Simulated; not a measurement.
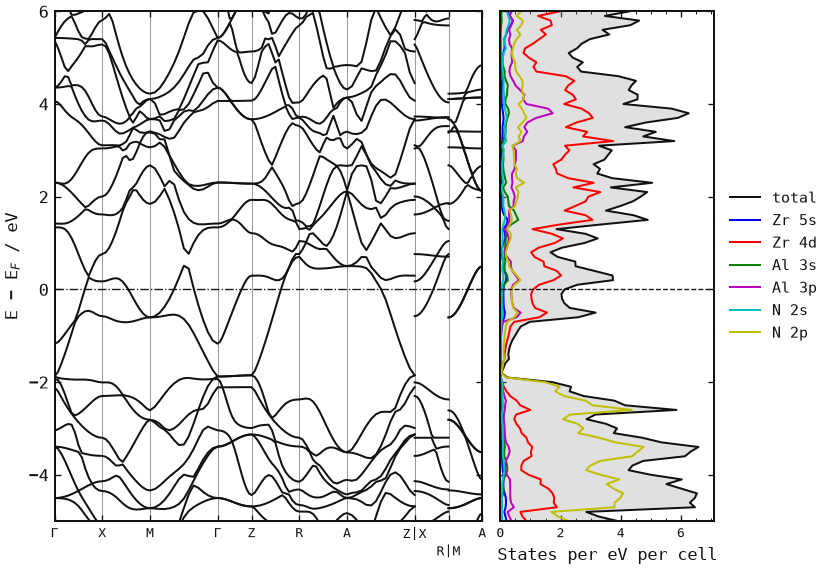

Band structure and density of states. Energies are counted from the Fermi level. The partial curves are projected on Löwdin-orthogonalised atomic shells.

Input of the run:

```
crystal:
  lattice:
    - [4.2026317654, 0.0, 0.0]
    - [0.0, 4.2026317654, 0.0]
    - [0.0, 0.0, 5.9280715489]
  atoms:
    - { symbol: Zr, position: [0.5, 0.0, 0.647151225] }
    - { symbol: Zr, position: [0.0, 0.5, 0.647151225] }
    - { symbol: Al, position: [0.5, 0.5, 0.143852335] }
    - { symbol: "N", position: [0.0, 0.0, 0.7008296347] }
    - { symbol: "N", position: [0.5, 0.5, 0.8440233025] }
    - { symbol: "N", position: [0.5, 0.5, 0.4457324079] }
basis:
  ecutwfc: 420
kpoints:
  mp_grid: { grid: [10, 10, 6] }
  band_path:
    path:
      - [[0.0, 0.0, 0.0], [0.0, 0.5, 0.0], [0.5, 0.5, 0.0], [0.0, 0.0, 0.0], [0.0, 0.0, 0.5], [0.0, 0.5, 0.5], [0.5, 0.5, 0.5], [0.0, 0.0, 0.5]]
      - [[0.0, 0.5, 0.0], [0.0, 0.5, 0.5]]
      - [[0.5, 0.5, 0.0], [0.5, 0.5, 0.5]]
    npoints: 14
hamiltonian:
  xc: pbe
scf:
  occupations: { method: gaussian, width: 0.1 }
  n_extra_bands: 15
output:
  forces: true
  stress: true
  eigenvalues: true
  populations: true
  dos: { projected: true, de: 0.02, nscf_kmesh: { grid: [12, 12, 8] } }
  bader: true
  write_density: true
  write_potential: true
  elf: true
  volumetric_format: npy
```

Launched with:
```bash
dft run input.yaml --threads 1 --pin off --max-ram 2560MiB --backend cpu --events-out ev --progress --plain --runs-dir out
```

Question: Is there a gap at the Fermi level?

Answer: A metal: 2 bands cross the Fermi level along this path.

Question: Which levels at Z lie nearest to the Fermi level?

Answer: At Z the nearest levels lie 1.85 eV below and 0.30 eV above the Fermi level.

Question: On which lines of the path do bands cross the Fermi level?

Answer: Bands cross the Fermi level on Γ–X, X–M, M–Γ, Γ–Z, Z–R, A–Z, X–R and M–A, and not on R–A.

The structure is an invented one, so it need not be a known or stable phase.

Time and hardware: the PBE single point behind this (6 atoms in its input) took 4.9 min of wall time on one thread of Intel Xeon at 2.5 GHz (Skylake/Cascade Lake), with a peak memory of 0.63 GiB. The host was shared with other jobs. The program was a development build.
